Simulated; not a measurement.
# Redistribution: CBr3F + C2H3F3 → CBr2F2 + C2H3BrF2

Species: CBr3F (tribromofluoromethane) `FC(Br)(Br)Br`, singlet; C2H3F3 `FCC(F)F`, singlet; CBr2F2 (dibromodifluoromethane) `FC(F)(Br)Br`, singlet; C2H3BrF2 `FCC(F)Br`, singlet. The partners trade Br for F; both sit on C, so the bond types are kept.

Shapes, held fixed at every level: PBE0-D4/def2-TZVP. Flexible molecules stand in one conformer, not always the lowest. Programs: an electronic-structure code. Electronic energies: no zero-point or thermal term.

```csv
level,kind,ΔE (kJ/mol),less CCSD(T)/def2-TZVPP
HF/def2-TZVPP,Hartree–Fock,-18.1,-5.8
r2SCAN-D4/def2-TZVPP,meta-GGA,-19.6,-7.3
B3LYP-D4/def2-TZVPP,global hybrid,-14.1,-1.8
PBE0-D4/def2-TZVPP,global hybrid,-16.3,-4.0
wB97X-V/def2-TZVPP,range-separated hybrid,-15.9,-3.6
MP2/def2-TZVPP,perturbation theory,-7.0,+5.3
CCSD/def2-TZVPP,coupled cluster or CI,-13.1,-0.8
CCSD(T)/def2-TZVPP,coupled cluster or CI,-12.3,0.0
```

The highest level, CCSD(T)/def2-TZVPP, gives ΔE = -12.3 kJ/mol; the levels span -19.6 to -7.0. The column of differences is taken from that level and isn't an error. No measured value is set beside it here. Relativity is left out for Br unless named. Correlated rows may include outer-core shells of Br, which these sets cover unevenly.

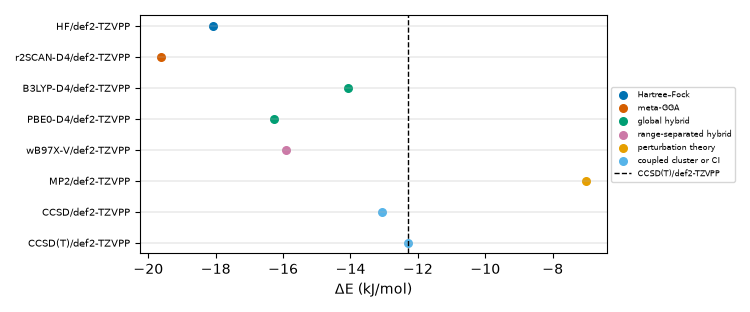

The values of the table, level by level.

Cost: 23 timed runs behind this (inputs of 5 to 8 atoms) took 1.6 s to 3.2 min of wall time each (median 4.3 s), on 2 to 4 threads of various AMD EPYC, Arm Neoverse and Intel Xeon processors (where recorded). Of these: PBE0-D4/def2-TZVPP single point (4 runs), 1.6 to 3.7 s each; CCSD(T)/def2-TZVPP single point (4 runs), 26 s to 3.2 min each. Each time covers all that its run computed. Some hosts were shared with other jobs. The program was a development build.
